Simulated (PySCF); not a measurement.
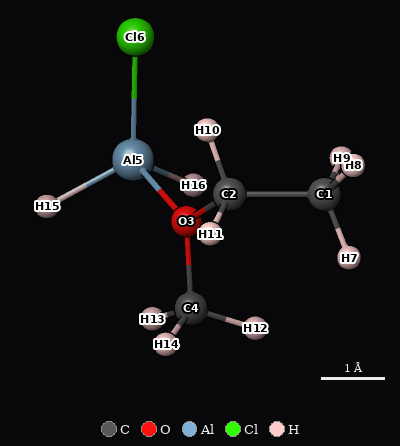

*The structure (ball-and-stick view, seen at a tilt; atoms are numbered from 1 in the order of the input). Sticks mark near contacts.*

## Excited-state calculation of C3H10AlClO

C3H10AlClO, computed with TDDFT HSE06/pcSseg-0, vertical, gas phase, core orbitals frozen in the response (PySCF 2.14.0).

The run did not end well. The geometry comes from this level: GFN2-xTB. It belongs to a series of runs on one base structure; here: HSE06/pcSseg-0; 12 states; guess vsap; damp 0.2.

Input file:
```
{"job": {"kind": "uv", "xc": "HSE06", "basis": "pcSseg-0", "nstates": 12, "ntriplets": 2, "tda": false, "scf": {"guess": "vsap", "damp": 0.2}}, "charge": 0, "multiplicity": 1}
C      1.815695    -0.655753    -0.428805
C      0.831306    -0.421279     0.707679
O     -0.425763     0.067559     0.255950
C     -1.246503    -0.881175    -0.394725
Al    -1.144236     1.830605     0.205547
Cl     0.215353     3.006826     1.178293
H      1.499515    -1.474014    -1.071176
H      2.790325    -0.901668    -0.016804
H      1.904096     0.250084    -1.024470
H      1.212429     0.359004     1.371414
H      0.672115    -1.340025     1.285750
H     -0.796561    -1.228907    -1.325754
H     -2.179103    -0.363190    -0.617635
H     -1.445014    -1.730576     0.263991
H     -2.481535     1.513076     0.945030
H     -1.229718     1.978376    -1.345694
```

The first line tells a small driver script what to run in PySCF; the rest is the geometry in Å.

Machine: 1 CPU thread, shared host.

Command:
```bash
OMP_NUM_THREADS=1 python <driver script> task.json out
```

Log:
```
damping 0.20 in the first 6 cycles
final grid: 122192 points
cycle   1  E = -890.8396136538  dE =  4.218e+00  |g| = 3.949e+00  |ddm| = 1.303e+01
cycle   2  E = -874.9904985825  dE =  1.585e+01  |g| = 7.471e+00  |ddm| = 2.061e+01
cycle   3  E = -815.5237263648  dE =  5.947e+01  |g| = 7.715e+00  |ddm| = 5.983e+01
cycle   4  E = -766.7481249119  dE =  4.878e+01  |g| = 1.072e+01  |ddm| = 6.255e+01
cycle   5  E = -778.6267265204  dE = -1.188e+01  |g| = 4.485e+00  |ddm| = 6.328e+01
cycle   6  E = -584.2767930740  dE =  1.943e+02  |g| = 1.068e+01  |ddm| = 9.319e+01
cycle   7  E = -775.4840803183  dE = -1.912e+02  |g| = 4.073e+00  |ddm| = 9.748e+01
cycle   8  E = -731.1461658061  dE =  4.434e+01  |g| = 1.007e+01  |ddm| = 7.190e+01
cycle   9  E = -767.8649523063  dE = -3.672e+01  |g| = 1.049e+01  |ddm| = 9.462e+00
cycle  10  E = -767.8919796574  dE = -2.703e-02  |g| = 1.053e+01  |ddm| = 3.740e-01
[... 60 cycles left out ...]
cycle  71  E = -731.4868164985  dE =  4.465e+01  |g| = 1.027e+01  |ddm| = 6.912e+01
cycle  72  E = -731.4660939556  dE =  2.072e-02  |g| = 1.027e+01  |ddm| = 9.571e-01
cycle  73  E = -731.4310469611  dE =  3.505e-02  |g| = 1.027e+01  |ddm| = 3.117e-01
cycle  74  E = -731.4772840943  dE = -4.624e-02  |g| = 1.026e+01  |ddm| = 6.140e-01
cycle  75  E = -731.4830714361  dE = -5.787e-03  |g| = 1.026e+01  |ddm| = 6.959e-02
cycle  76  E = -731.1223948629  dE =  3.607e-01  |g| = 1.029e+01  |ddm| = 3.653e+00
cycle  77  E = -731.3048546678  dE = -1.825e-01  |g| = 1.031e+01  |ddm| = 9.639e-01
cycle  78  E = -730.9329758481  dE =  3.719e-01  |g| = 1.033e+01  |ddm| = 4.005e+00
cycle  79  E = -776.1411631871  dE = -4.521e+01  |g| = 4.048e+00  |ddm| = 6.810e+01
cycle  80  E = -731.5294282518  dE =  4.461e+01  |g| = 1.028e+01  |ddm| = 6.919e+01
SCF not converged, last energy = -731.5294282518
```

Outcome:

- outcome: not converged
- total energy: −731.529428 hartree
- HOMO: −54.11 eV
- LUMO: −53.60 eV
- dipole moment: 323.93 D
- wall time: 70 s
- peak memory: 0.54 GiB

What went wrong:

Settings chosen away from the usual ones: HSE06/pcSseg-0; 12 states; guess vsap; damp 0.2. The run did not converge. At least one of its steps failed, so the values that rest on that step are not results.

Hardware: one thread of Intel Xeon Platinum 8259CL. The machine was shared with other jobs.
